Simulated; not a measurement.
## Electronic structure of CF3HfNO (SMILES O=C=[N][Hf]([F])([F])[F]) in real space

Input file:

```
crystal:
  periodic: [false, false, false]
  atoms:
    - {symbol: C, position_ang: [1.132221, -1.500651, 1.252847]}
    - {symbol: F, position_ang: [0.919287, 1.826175, -1.418584]}
    - {symbol: F, position_ang: [-1.514409, 1.768567, 0.509878]}
    - {symbol: F, position_ang: [-1.407304, -0.170613, -1.913524]}
    - {symbol: Hf, position_ang: [-0.371343, 0.706960, -0.580043]}
    - {symbol: "N", position_ang: [0.570657, -0.675529, 0.567879]}
    - {symbol: O, position_ang: [1.671844, -2.293556, 1.911068]}
basis:
  gaussian: {orbitals: def2-SVPD}
hamiltonian: {xc: {name: PBE0}}
output: {forces: true, orbitals: {seedname: orbitals}}
```

Run with:

```sh
dft run input.yaml --threads 2 --pin off --max-ram 5220MiB --events-out events.jsonl --progress --plain --runs-dir runs
```

Geometry: PBE0-D4/def2-SVP; core potentials replace the inner electrons of Hf.

Computed with isolated molecule in a Gaussian basis; Kohn-Sham density functional theory, functional PBE0.

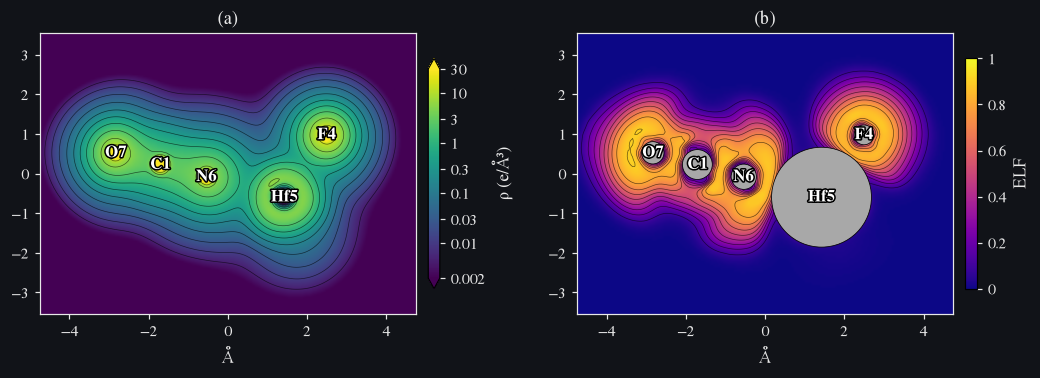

Figure 1. (a) electron density; (b) ELF on the plane of atoms F4, Hf5 and N6. Grey discs cover the atomic cores in the ELF map.

> What does the map show?

The section cuts through C, F, Hf, N and O sites.
C–O (1.16 Å): ρ at the midpoint is about 3.6 e/Å³; the ELF peaks at about 0.85 between the atoms: a multiple bond.
C–N (1.21 Å): ρ is about 3 e/Å³ halfway; the ELF peaks at about 0.85 between the atoms; a short, multiple covalent bond.
Hf–F (1.90 Å): ρ is about 0.89 e/Å³ halfway; the ELF peaks at about 0.85 in the valence shell of F, 0.5 Å from its nucleus, and drops to about 0.20 between the two atoms.
Hf–N (2.03 Å): the density is about 0.75 e/Å³ at the midpoint; the ELF peaks at about 0.85 in the valence shell of N, 0.6 Å from its nucleus, and drops to about 0.20 between the two atoms.
The ELF also peaks beside O7, away from the bonds: lone-pair regions.

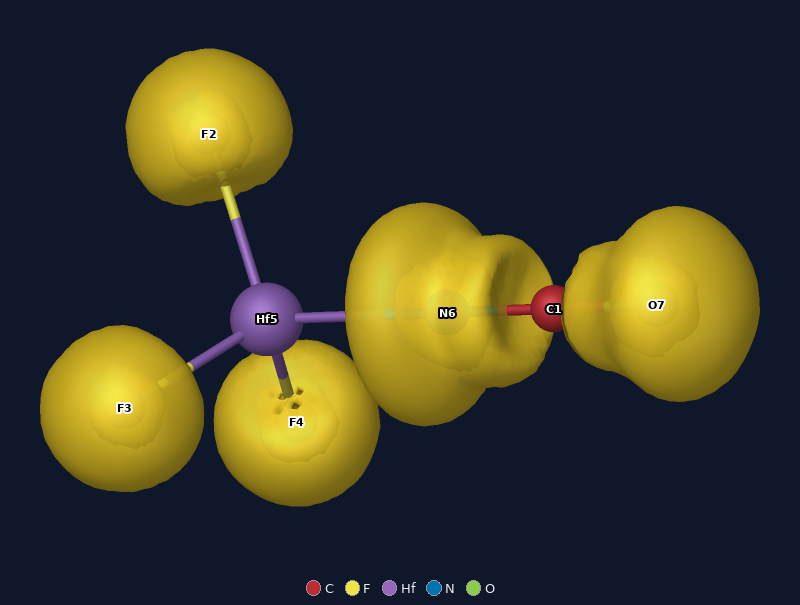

Figure 2. Isosurface of the ELF at 0.75 (yellow), seen at a tilt. Only the valence region is drawn (cores and ρ < 0.01 e/Å³ removed).

> Describe the localisation domains.

The surface consists of one region on N in which the atom's valence shell and bonds are merged, one region on O in which the atom's valence shell and bonds are merged and three regions wrapped around F (the valence shell of each).

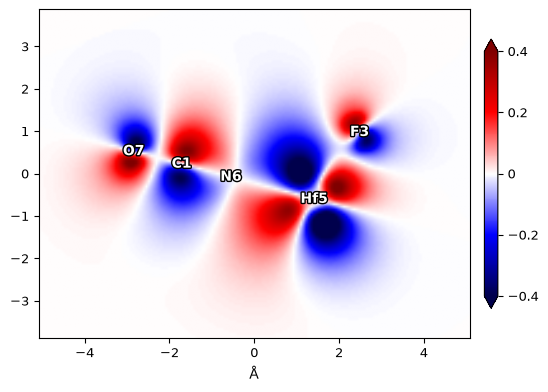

Figure 3. The LUMO on the plane of atoms F3, Hf5 and N6 (values in Å⁻³ᐟ²; the overall sign is arbitrary).

> Describe this orbital and give its energy.

Its weight (Hirshfeld) is mainly on Hf5 (about 60 %), C1 (about 15 %), N6 (about 10 %) and O7 (about 10 %). It is one of a degenerate set, so its orientation is arbitrary. Its energy is −1.55 eV.

Timing: the run behind this (7 atoms in its input) took 4.2 s on 2 threads of Intel Xeon 6975P-C (Granite Rapids). The host was shared, so the time is rough. The program was a development build.
